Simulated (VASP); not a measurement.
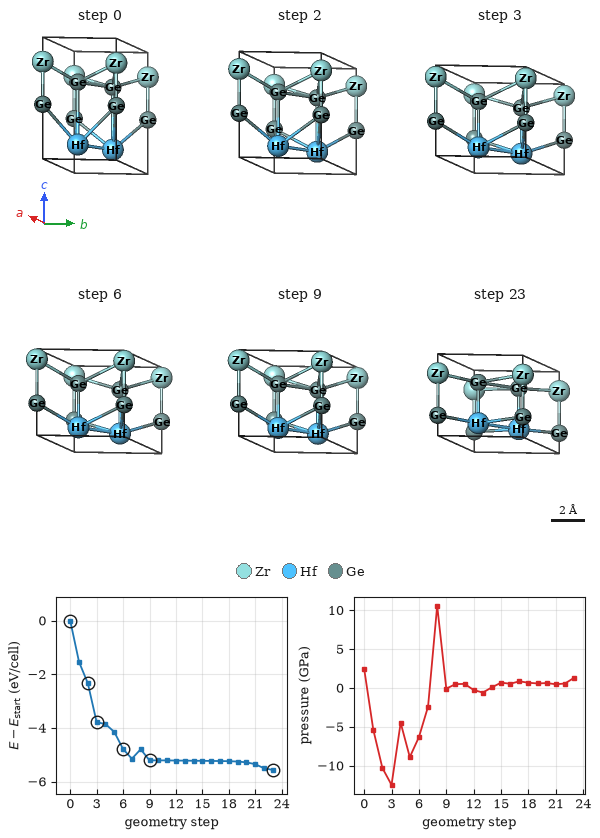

Frames of a relaxation of solid Hf2ZrGe3 (a generated structure, set up in P6mm), marked on the history of the run. Style: ball-and-stick. Shown: the cell of the calculation, from a free direction.

The run lets cell and atoms move.

The calculation used VASP, Kohn-Sham DFT of a periodic cell, PBE, VASP PAW PBE potentials, recommended.

The input:
```
ALGO = Fast
EDIFF = 1E-4
EDIFFG = -0.08
ENCUT = 520
GGA = PE
IBRION = 2
ISIF = 3
ISMEAR = 0
LASPH = True
LCHARG = False
LREAL = False
LWAVE = False
NELM = 60
NSW = 24
PREC = Normal
SIGMA = 0.15
```

Run as
```bash
cat potpaw_PBE.64/Zr_sv/POTCAR potpaw_PBE.64/Hf_pv/POTCAR potpaw_PBE.64/Ge_d/POTCAR > POTCAR
mpirun -np 1 vasp_std > vasp.out
```

What happens along the run?

The relaxation stopped without meeting its thresholds, so the last structure isn't shown to be converged. The atom that moves furthest relative to the cell is a Ge atom (1.02 Å along −c). By element the largest moves are Ge 1.02 Å, Hf 0.33 Å, Zr 0.17 Å. Cell: a = b 4.539 → 5.243 Å (+15.5 %), c 7.651 → 5.137 Å (−32.9 %). Volume −10.4 %. Some distances before and after: Ge–Zr 4.969 → 2.486 Å, Ge–Hf 3.924 → 2.564 Å, Ge–Hf 3.727 → 2.573 Å, Ge–Ge 2.620 → 3.027 Å. New near contacts form, among them: Ge–Zr (4.97 → 2.49 Å). Bond angles that change, for instance: Hf–Hf–Ge 140.0° → 177.7°, Ge–Hf–Ge 83.0° → 119.8°, Zr–Ge–Zr 108.8° → 119.5°. The space group stays P6mm (No. 183). Over 23 geometry steps the energy falls by 5.566 eV per cell of the calculation. The largest force component goes from 2.8 to 1.9 eV/Å. Pressure: 2.47 GPa at the start and 1.31 GPa at the end. The volume changes by over a tenth within one run on a fixed set of plane waves, so the end point should be relaxed again from the new cell. It ran on 1 thread of Intel(R) Xeon(R) 6975P-C (Granite Rapids), with other jobs on the host. From step 0 to 2: the Zr atom moves most (0.24 Å), volume +7.9 %, energy −2.336 eV per cell of the calculation. From step 2 to 3: the Zr atom moves most (0.21 Å), volume +3.2 %, energy −1.449 eV per cell of the calculation. From step 3 to 6: a Ge atom moves most (0.05 Å), volume −10.4 %, energy −1.002 eV per cell of the calculation. From step 6 to 9: volume −9.5 %, energy −0.421 eV per cell of the calculation. From step 9 to 23: a Ge atom moves most (0.63 Å), volume −0.7 %, energy −0.358 eV per cell of the calculation.

```
step  E − E(0), meV/atom  largest force component, eV/Å  pressure, GPa  volume, Å³/atom
   0                0.00                         2.8379           2.47           22.748
   1             -256.34                         2.0451          -5.36           23.794
   2             -389.27                         1.5653         -10.30           24.535
   3             -630.78                         1.0222         -12.47           25.310
   4             -642.68                         2.1536          -4.48           23.388
   5             -691.19                         0.3242          -8.89           24.228
   6             -797.84                         0.3350          -6.33           22.681
   7             -857.86                         0.3383          -2.41           21.240
   8             -799.02                         0.4019          10.58           18.505
   9             -868.02                         0.3317          -0.09           20.532
  10             -868.28                         0.3216           0.49           20.376
  11             -868.30                         0.3367           0.52           20.450
  12             -869.39                         0.2609          -0.27           20.512
  13             -869.68                         0.2287          -0.59           20.563
  14             -870.67                         0.1911           0.08           20.486
  15             -871.04                         0.2156           0.68           20.452
  16             -871.64                         0.2552           0.54           20.385
  17             -872.37                         0.3391           0.85           20.251
  18             -873.14                         0.3419           0.67           20.253
  19             -875.43                         0.3678           0.58           20.259
  20             -880.33                         0.4225           0.63           20.270
  21             -891.88                         0.5835           0.47           20.291
  22             -917.18                         1.0959           0.57           20.327
  23             -927.62                         1.8806           1.31           20.380
```

Run time: the PBE cell relaxation behind this (6 atoms in its input) lasted 9.9 min of wall time on one MPI rank of Intel Xeon 6975P-C (Granite Rapids). The machine was shared, so the time is rough.
